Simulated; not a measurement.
## Run report: RbWF$_{3}$, single-point calculation

- system: RbWF$_{3}$ (5 atoms in the cell)
- method: DFT, PBE, plane waves, PAW, spin-polarised

The structure was made by swapping elements on the sites of another compound; it need not be a known phase. Figures and captions count atoms from 1; the log counts them from 0 in places.

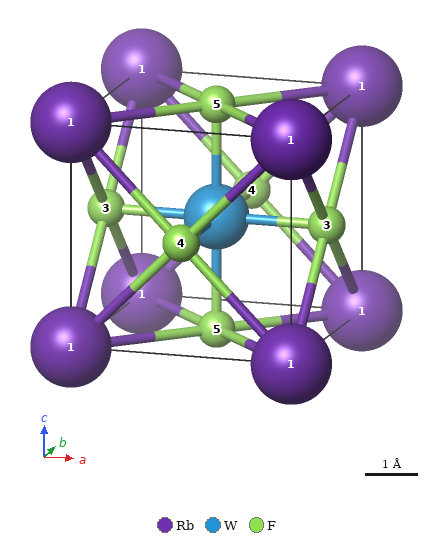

*The structure (ball-and-stick view of the cell of the calculation, seen slightly off an axis; atoms are numbered from 1 in the order of the input). An atom can appear more than once, as a periodic image.*

Input:
```yaml
crystal:
  lattice:
    - [4.5037670052, 0.0, 0.0]
    - [0.0, 4.5037670052, 0.0]
    - [0.0, 0.0, 4.5037670052]
  atoms:
    - { symbol: Rb, position: [0.0, 0.0, 0.0] }
    - { symbol: W, position: [0.5, 0.5, 0.5], spin: 1.92 }
    - { symbol: F, position: [0.0, 0.5, 0.5] }
    - { symbol: F, position: [0.5, 0.0, 0.5] }
    - { symbol: F, position: [0.5, 0.5, 0.0] }
basis:
  ecutwfc: "500 eV"
kpoints:
  mp_grid: { grid: [8, 8, 8] }
hamiltonian:
  xc: pbe
scf:
  occupations: { method: gaussian, width: 0.1 }
output:
  forces: true
  eigenvalues: true
  stress: true
magnetization:
  spin_polarized: true
```

Machine: 1 thread of Arm Neoverse V1, 24 GiB of memory available, shared host.

Launch command:
```bash
dft run input.yaml --threads 1 --pin off --max-ram 2560MiB --backend cpu --events-out ev --progress --plain --runs-dir out
```

The program's output:
```
Engine: dft, aarch64-unknown-linux-gnu
Pseudopotentials: kind: paw
Pseudopotential: Rb, paw, valence charge 9, recommended cutoff 420 eV (normal), Rb.paw
Pseudopotential: W, paw, valence charge 14, recommended cutoff 420 eV (normal), W.paw
Pseudopotential: F, paw, valence charge 7, recommended cutoff 420 eV (normal), F.paw
Functional definition: PBE
  parameter kappa = 0.804
  parameter beta = 0.06672455060314922
  exchange = pbe_x(kappa = kappa, mu = beta*pi^2/3)
  correlation = pbe_c(beta = beta)
Crystal: 5 atoms, lattice volume = 91.354 Å³
Basis set: ecut = 500 eV, 2325 PW (Γ), exchange–correlation on 72×72×72 points (8 copies of the dense FFT grid, shifted against one another)
Bands: 28, of which v1, the nominal top of the filled ones, is band 22 counted from 1 (21 counted from 0)
Symmetry: 48 space group operations
Space group: Pm-3m (ITA 221), of the structure as read, at distance tolerance 4.5e-5 Å
Magnetic group: BNS 221.92 (UNI 1594), of the structure as read, at distance tolerance 4.5e-5 Å
k-points: 35 of 512
Non-local potential: Rb, projectors of the file, l = 0: 3, l = 1: 2, l = 2: 2
Non-local potential: W, projectors of the file, l = 0: 3, l = 1: 2, l = 2: 2, l = 3: 1
Non-local potential: F, projectors of the file, l = 0: 2, l = 1: 2, l = 2: 1
PAW form: soft (Blöchl's): semilocal exchange-correlation on the pseudo side does not see the compensation charge
PAW one-centre angular grid: Rb, 110 points (default); XC on 64 Gauss nodes
PAW one-centre angular grid: W, 590 points (default); XC on 64 Gauss nodes
PAW one-centre angular grid: F, 110 points (default); XC on 64 Gauss nodes
Initial density: superposition of atomic densities (chi_scale 0.1, normalization cell, long waves kept (reshape's long-wave potential 0.01 eV rms))
Starting moments: Σ|m| = 1.92 μB on 1 of 5 sites
Initial wavefunctions: pseudopotential atomic-orbital guess
Functional: x = pbe(κ = 0.804, μ = 0.2195149727645171), c = pbe(β = 0.06672455060314922)
SCF iter   1: F=—  HF=-16079.956650 eV  |F-HF|=—  |Δ(HF+E_count)|=         —  Δρ=7.63e-2 (↑7.63e-2 ↓7.15e-2)  dr2=1.59e1  dr2_m=4.45e-1  M=3.018 μB ∫|m|=3.053 μB  β_m=0.30  ethr=3.10e-3  ⟨swp⟩=6.3  Hψ=9391  notcnv=0
Mixer restart at iter 1: flushing history
preconditioner: auto → Kerker (q_TF=auto, 2.416 Å⁻¹)  [metal: Δε(μ)=0.013 eV  Ē_g=9.274 eV  σ=0.100 eV  W_gap=0.07  n_scr=18 (ndim 8)  ℏωp=20.6 eV  f_vac=0.012  D(μ)=2.05/eV (n_scr^D=18)]
spin=Collinear: Kerker preconditioning applied to the charge; magnetization (m = ρ↑ − ρ↓) channel mixes plain (no charge-response kernel on spin).
SCF iter   2: F=—  HF=-16077.514411 eV  |F-HF|=—  |Δ(HF+E_count)|=    2.44e0  Δρ=3.88e-2 (↑3.88e-2 ↓2.83e-2)  dr2=3.60e0  dr2_m=3.64e-1  M=3.450 μB ∫|m|=3.478 μB  β_m=0.40  ethr=3.10e-3  ⟨swp⟩=3.0  Hψ=4294  notcnv=0  defer=82
SCF iter   3: F=—  HF=-16076.807101 eV  |F-HF|=—  |Δ(HF+E_count)|=   7.07e-1  Δρ=2.03e-2 (↑2.03e-2 ↓1.48e-2)  dr2=1.02e0  dr2_m=1.50e-1  M=3.861 μB ∫|m|=3.888 μB  β_m=0.70  ethr=3.10e-3  ⟨swp⟩=3.3  Hψ=3921  notcnv=0  defer=83
SCF iter   4: F=—  HF=-16076.385152 eV  |F-HF|=—  |Δ(HF+E_count)|=   4.22e-1  Δρ=7.51e-3 (↑7.51e-3 ↓5.90e-3)  dr2=1.27e-1  dr2_m=2.09e-2  M=3.928 μB ∫|m|=3.971 μB  β_m=0.85  ethr=2.33e-3  ⟨swp⟩=3.2  Hψ=4070  notcnv=0  defer=84
SCF iter   5: F=—  HF=-16076.366653 eV  |F-HF|=—  |Δ(HF+E_count)|=   1.85e-2  Δρ=2.91e-3 (↑2.86e-3 ↓2.91e-3)  dr2=3.88e-2  dr2_m=3.78e-3  M=3.930 μB ∫|m|=3.971 μB  β_m=0.85  ethr=2.89e-4  ⟨swp⟩=2.4  Hψ=3033  notcnv=0  defer=88
SCF iter   6: F=—  HF=-16076.355562 eV  |F-HF|=—  |Δ(HF+E_count)|=   1.11e-2  Δρ=2.35e-3 (↑2.35e-3 ↓1.50e-3)  dr2=2.94e-3  dr2_m=2.37e-3  M=3.953 μB ∫|m|=3.996 μB  β_m=0.93  ethr=8.81e-5  ⟨swp⟩=2.3  Hψ=3416  notcnv=0  defer=93
SCF iter   7: F=—  HF=-16076.358167 eV  |F-HF|=—  |Δ(HF+E_count)|=   2.60e-3  Δρ=5.11e-4 (↑5.11e-4 ↓2.26e-4)  dr2=3.81e-4  dr2_m=3.30e-5  M=3.963 μB ∫|m|=4.007 μB  β_m=0.96  ethr=6.69e-6  ⟨swp⟩=2.4  Hψ=3662  notcnv=0  defer=93
SCF iter   8: F=—  HF=-16076.358252 eV  |F-HF|=—  |Δ(HF+E_count)|=   8.53e-5  Δρ=5.85e-5 (↑5.85e-5 ↓5.76e-5)  dr2=7.13e-6  dr2_m=7.69e-7  M=3.962 μB ∫|m|=4.007 μB  β_m=0.98  ethr=8.65e-7  ⟨swp⟩=2.4  Hψ=3514  notcnv=0  defer=94
SCF iter   9: F=—  HF=-16076.358306 eV  |F-HF|=—  |Δ(HF+E_count)|=   5.37e-5  Δρ=2.73e-5 (↑2.73e-5 ↓2.51e-5)  dr2=3.10e-6  dr2_m=1.04e-7  M=3.962 μB ∫|m|=4.007 μB  β_m=0.99  ethr=1.62e-8  ⟨swp⟩=2.0  Hψ=3449  notcnv=0  defer=94
SCF iter  10: F=—  HF=-16076.358307 eV  |F-HF|=—  |Δ(HF+E_count)|=   1.83e-6  Δρ=6.27e-6 (↑6.27e-6 ↓5.19e-6)  dr2=1.93e-7  dr2_m=2.90e-9  M=3.962 μB ∫|m|=4.007 μB  β_m=1.00  ethr=7.04e-9  ⟨swp⟩=2.3  Hψ=3076  notcnv=0  defer=94
iter 11 met the thresholds in force, and the SCF goes on: an eigenvalue changes by 0.69 meV, over its tolerance of 0.50 meV (output.eigenvalues, Limitations)
SCF iter  11: F=-16076.358308 eV  HF=-16076.358308 eV  |F-HF|=1.53e-8  |Δ(HF+E_count)|=   4.67e-7  Δρ=3.47e-6 (↑3.47e-6 ↓2.24e-6)  dr2=3.71e-8  dr2_m=7.07e-10  M=3.962 μB ∫|m|=4.007 μB  β_m=1.00  ethr=2.27e-10  ⟨swp⟩=8.1  Hψ=9521  notcnv=0
SCF iter  12: F=-16076.358308 eV  HF=-16076.358308 eV  |F-HF|=1.17e-9  |Δ(HF+E_count)|=   3.42e-8  Δρ=1.44e-6 (↑9.63e-7 ↓1.44e-6)  dr2=3.47e-9  dr2_m=6.13e-11  M=3.962 μB ∫|m|=4.007 μB  ethr=8.42e-11  ⟨swp⟩=2.4  Hψ=6615  notcnv=0
SCF 1 converged in 12 iterations: F = -16076.358308 eV  dr2 = 3.47e-9
  greatest PAW one-centre occupation: 1.000 electrons in one spin orbital (limit 2), on the W atom at site 1 (counted from 0), in its partial waves of l = 0
```

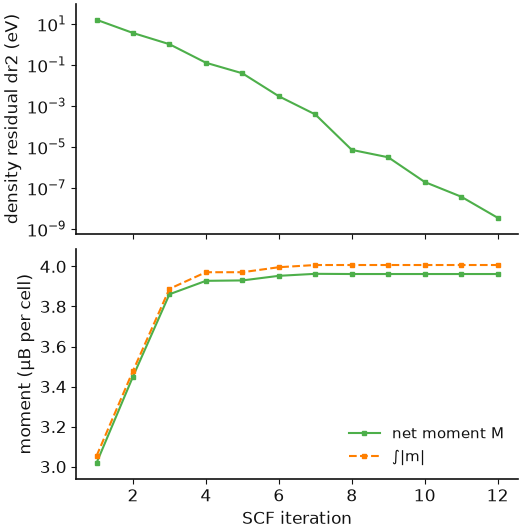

*Convergence of the self-consistent field: density residual dr2 and magnetic moment against the SCF iteration.*

The residual falls at every step. The net moment goes from 3.0 to 4.0 μB per cell.

```
SCF converged after 12 iterations
an eigenvalue changed by more than its tolerance at an iteration that met the thresholds in force, so the SCF went on 1 time: the last check found none over its tolerance
Magnetization: 3.9620 μB (23.9810 up, 20.0190 down)
Absolute magnetization: 4.0119 μB (∫|ρ↑−ρ↓|, with the PAW one-centre terms)
Spin contamination: 0.0111 ħ² per cell (⟨S²⟩ above its minimum at these occupations)
Per-site moments (μB) at R_I (Å): [(0.02450311191493482, 1.313665728482724), (2.0632897037966247, 0.9289019448225), (0.07844744007498299, 0.9289019448225), (0.07844744007498186, 0.9289019448225), (0.0784474400749824, 0.9289019448225)]
Free energy (F): -16076.358308 eV
Harris-Foulkes:  -16076.358308 eV  (|F-HF|=1.17e-9)
Internal energy: -16076.345797 eV  (E = F + TS)
E sigma→0 (E₀):  -16076.352052 eV
Entropy (-TS):   -0.012511 eV (-2.502 meV/atom)
Fermi energy:    9.019286 eV
--- Per-component energies (eV) ---
  E_band       = -416.992952
  E_kinetic    = 1260.971183
  E_local      = -3676.572084  (includes V_loc(G=0)·N_el)
  E_nonlocal   = 398.790121
  E_hartree    = 1320.556046
  E_xc         = -634.817926
  E_vxc        = -679.718545  (∫ρ·V_xc dr)
  E_paw        = -11783.085377  (= ΣΔE_a)
  E_vpaw       = -361.581314  (= ΣTr[D̂ρ^β])
  E_aug_tail   = 0.003020  (compensation charges beyond the density's cutoff)
  E_ewald      = -2962.190780
  E_smearing   = -0.012511  (= −TS)
  E_closure    = -0.000000  (closes the sum)
  Σ components = -16076.358308   (vs F -16076.358308, Δ=0.00e0)
--- Forces (eV/Å), atoms counted from 1 ---
  atom   1  Rb    -0.00000000     0.00000000    -0.00000000
  atom   2  W      0.00000000    -0.00000000    -0.00000000
  atom   3  F      0.00000000     0.00000000     0.00000000
  atom   4  F      0.00000000    -0.00000000     0.00000000
  atom   5  F     -0.00000000     0.00000000     0.00000000
  max |Σ_I F_I| component: 1.02e-28 eV/Å
--- Stress (GPa, compression-positive) ---
        0.021297       0.000000      -0.000000
       -0.000000       0.021297       0.000000
        0.000000       0.000000       0.021297
  P = ⅓ Tr σ = 0.0213 GPa (0.213 kbar)
--- Band table (eV; the first three rows and the last of 70) ---
  k-point 0 ↑: bands = ["-66.6860", "-31.2091", "-31.2091", "-31.2091", "-19.6106", "-16.9400", "-16.7506", "-16.7506", "-3.7009", "-3.7009", "-3.7009", "1.0232", "1.0232", "1.0232", "2.0991", "2.0991", "2.0991", "2.1836", "2.1836", "2.1836", "6.7409", "6.7409", "6.7409", "7.5292", "8.5261", "8.5261", "12.4663", "12.4663"]
  k-point 1 ↑: bands = ["-66.6860", "-31.2118", "-31.2090", "-31.2090", "-19.6079", "-16.9288", "-16.7503", "-16.7392", "-3.7081", "-3.6954", "-3.6954", "0.8337", "1.0271", "1.0271", "2.0495", "2.0495", "2.0561", "2.0825", "2.1573", "2.1573", "6.7504", "6.8638", "6.8638", "7.7552", "8.5373", "8.8075", "12.5405", "12.5782"]
  k-point 2 ↑: bands = ["-66.6860", "-31.2183", "-31.2089", "-31.2089", "-19.6013", "-16.9099", "-16.7496", "-16.7029", "-3.7251", "-3.6818", "-3.6818", "0.3723", "1.0388", "1.0388", "1.8470", "1.9117", "1.9117", "2.0429", "2.1186", "2.1186", "6.7736", "7.1580", "7.1580", "8.1566", "8.5635", "9.5858", "12.6094", "12.7283"]
  k-point 34 ↓: bands = ["-65.2712", "-29.3134", "-29.3134", "-29.3134", "-19.5562", "-16.5180", "-16.5180", "-16.5180", "-3.8422", "-3.8422", "-3.8422", "-0.2954", "0.3962", "0.3962", "1.5365", "1.5365", "1.5365", "2.6406", "2.6406", "2.6406", "10.7335", "10.7335", "10.7335", "12.4489", "12.4489", "12.4489", "13.0916", "13.0916"]
```

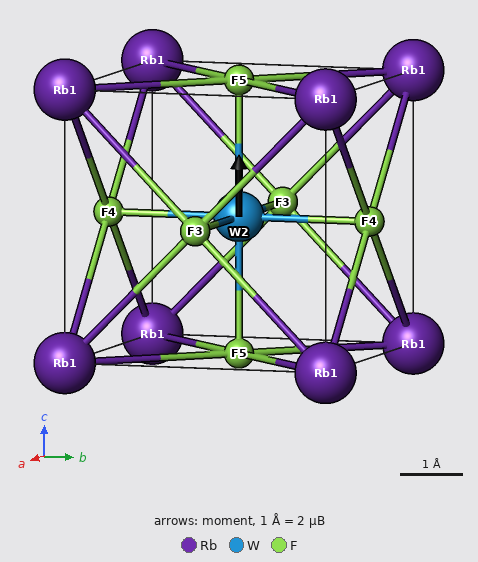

*Magnetic moments of the sites as black arrows (ball-and-stick view of the cell of the calculation, seen slightly off an axis; atoms are numbered from 1 in the order of the input); small moments hardly show. The run is collinear, so the axis drawn is arbitrary.*

Site moments: W2 (2.06 μB); all 3 F atoms (0.08 μB). They are counted near the atoms and needn't add up to the moment of the cell.

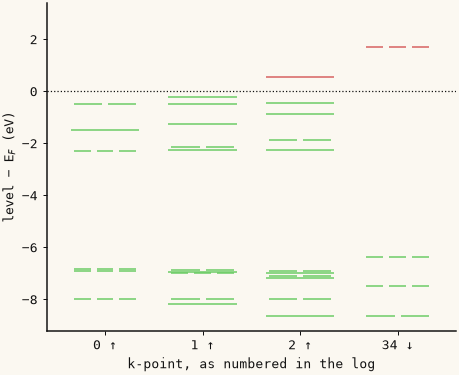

*Kohn–Sham levels near the Fermi level (dotted) at the few k-points that the log prints; levels within 0.02 eV of each other stand side by side.*

The system is metallic on the full mesh.

Results in brief:

- outcome: converged
- space group (tolerance 0.01 Å): Pm-3m (221)
- electrons treated: 44
- free energy: −16076.3583 eV
- Fermi energy: 9.019 eV
- gap on the k-point mesh: none (metallic)
- net moment of the cell: 3.96 μB
- integrated absolute moment: 4.01 μB
- pressure: 0.02 GPa
- largest force (length of the vector): under 0.001 eV/Å
- wall time: 28 s
- peak memory: 0.49 GiB

Notes:

Settings chosen away from the usual ones: basis.ecutwfc set to 500 eV (from 420). Spin–orbit coupling is left out, which matters for W.
